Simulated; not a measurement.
The system is Al wire of staggered 4-rings.

The structure is that after relaxation.

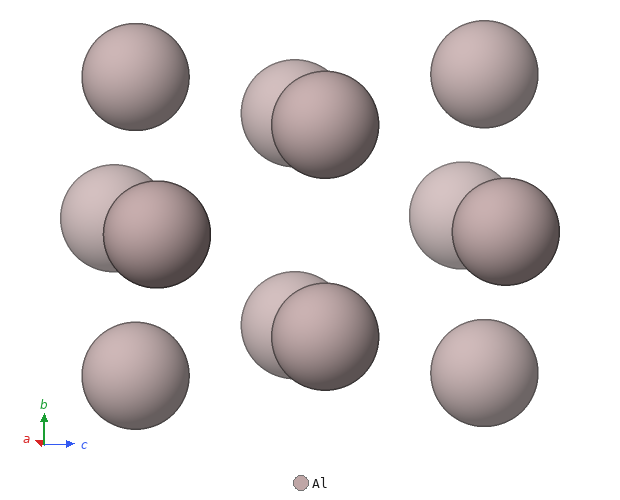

The structure (aluminium light grey). Some periodic images of atoms are drawn too.

The cell holds 8 atoms: 8 Al. Cell: a = 10.759 Å, b = 10.759 Å, c = 4.634 Å, α = 90.0°, β = 90.0°, γ = 90.0°. Vacuum lies along a and b. The structure's axis is c.

```xyz
8
Lattice="10.7590 0.0000 0.0000 0.0000 10.7590 0.0000 0.0000 0.0000 4.6336" Properties=species:S:1:pos:R:3
Al    3.4129    5.3796    0.0000
Al    5.3796    7.3463    0.0000
Al    5.3796    3.4129    0.0000
Al    7.3463    5.3796    0.0000
Al    3.9846    6.7746    2.3168
Al    3.9846    3.9846    2.3168
Al    6.7746    6.7746    2.3168
Al    6.7746    3.9846    2.3168
```

Computed with an electronic-structure code: DFT PBE, plane waves, PAW; relaxation at a fixed period. Settings: stretch 1.06, cutoff 420 eV, 1×1×13 k-mesh, smearing width 0.05 eV. Values taken over the cell's volume include its vacuum.

Q: Give the electronic bands at this level of theory.

An even count of 24 valence electrons could fill 12 bands, but bands overlap in energy here, so the system is a metal. Of the bands kept, 2 cross the Fermi level on this path.

Electronic bands along the path, in eV, zero at the Fermi level:

| point | band 9 | band 10 | band 11 | band 12 | band 13 | band 14 | band 15 | band 16 |
| --- | --- | --- | --- | --- | --- | --- | --- | --- |
| Γ | -0.93 | -0.93 | -0.54 | -0.54 | 0.23 | 0.23 | 0.28 | 0.28 |
| Z | -2.24 | -2.23 | -0.77 | -0.73 | 0.73 | 0.73 | 0.77 | 0.77 |

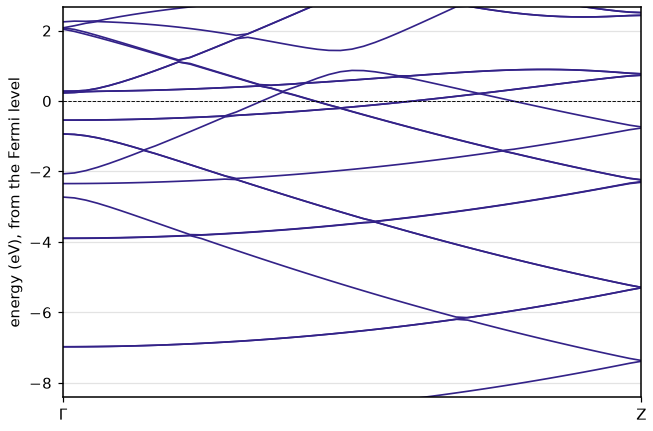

Electronic bands along the path.

Run time: 5.2 s on 8 threads of Arm Neoverse V1, shared host (relaxation of atoms and bands, PBE, Al, 8 atoms, k-mesh 1×1×13, cutoff 420 eV).

[Logs are printed without paths, hosts, clocks, repeated set-up lines and the standing remarks that a program may print on its own settings, such as how far it seeks lower states.]

[Hosts, paths, dates, database ids (printed as entryN), source tags and the programs' standing remarks are cut or masked in the printed files.]
